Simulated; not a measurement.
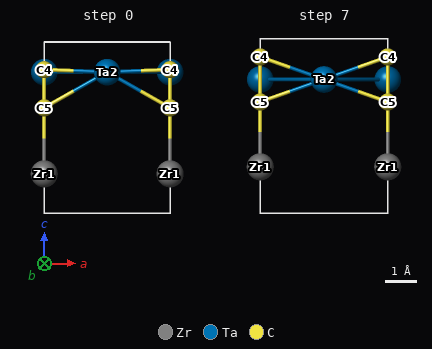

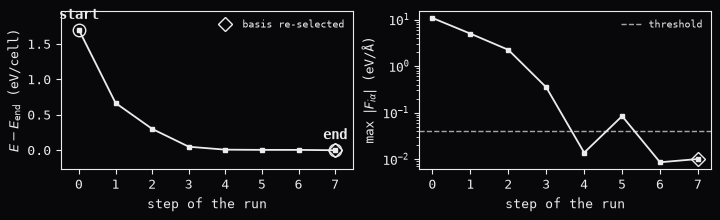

First and last geometry of a relaxation of a crystal of ZrTa₂C₂ (a generated structure, set up in P4mm) (coarse preliminary run), with the history of the run. A ball-and-stick model of the cell of the calculation, seen along the b axis.

All numbers below come from DFT PBE, scalar-relativistic, plane waves, PAW.

Input
```yaml
crystal:
  lattice:
    - [4.07855676, 0.0, 0.0]
    - [0.0, 4.07855676, 0.0]
    - [0.0, 0.0, 5.5542444]
  atoms:
    - { symbol: Zr, position: [0.0, 0.0, 0.23090231] }
    - { symbol: Ta, position: [0.5, 0.0, 0.82429048] }
    - { symbol: Ta, position: [0.0, 0.5, 0.82429048] }
    - { symbol: C, position: [0.0, 0.0, 0.83831643] }
    - { symbol: C, position: [0.0, 0.0, 0.61597426] }
basis:
  ecutwfc: 420
kpoints:
  mp_grid: { grid: [4, 4, 4] }
hamiltonian:
  xc: pbe
scf:
  occupations: { method: gaussian, width: 0.1 }
  lower_state_search: "off"
output:
  forces: true
  stress: true
  eigenvalues: true
relax:
  adjacent_minimum: "off"
  f_tol: 0.04
  max_steps: 70
  cell: { stress_tol: 0.4 }
```

Command:
```bash
dft run input.yaml --threads 1 --pin off --max-ram 2560MiB --backend cpu --events-out ev --progress --plain --runs-dir out
```

**What do the curves and the structures tell?**

It converged. The largest moves relative to the cell, 0.33 Å, are those of Ta2, Ta3 and C4. Ta2 goes along −c. Largest moves by element: Ta 0.33 Å, C 0.32 Å, Zr 0.20 Å. The volume changes by +4.6 %, with a = b 4.079 → 4.133 Å (+1.3 %), c 5.554 → 5.661 Å (+1.9 %). Near-neighbour distances that change, for instance: Zr1–Ta2 3.043 → 3.504 Å, C4–C5 1.235 → 1.459 Å, Ta2–C5 2.345 → 2.191 Å, Ta2–C4 2.041 → 2.191 Å. Among the angles between lasting bonds that change: Ta2–C4–Ta2 175.6° → 141.1°, Ta2–C5–Ta2 120.9° → 141.1°, Zr1–C4–Ta2 92.2° → 109.4°. The space group (tolerance 0.01 Å) goes from P4mm (No. 99) to P4/mmm (No. 123). Over 6 accepted moves (7 points after the start) the energy falls by 1.698 eV per cell of the calculation. The largest force component goes from 11 to 0.01 eV/Å. Pressure: 18.22 GPa at the start and 0.07 GPa at the end. At 1 point the geometry stayed and the basis and grid were re-selected for the new cell (energy shift of 4.7 meV per cell of the calculation at most each time).

Limits of the set-up: the k-point mesh may be coarse for a cell with partly filled bands.

Time and hardware: the PBE cell relaxation behind this (5 atoms in its input) took 33 s (wall time) on one thread of Arm Neoverse V2, with a peak memory of 0.35 GiB. The host was shared, so the time is rough. The program was a development build.
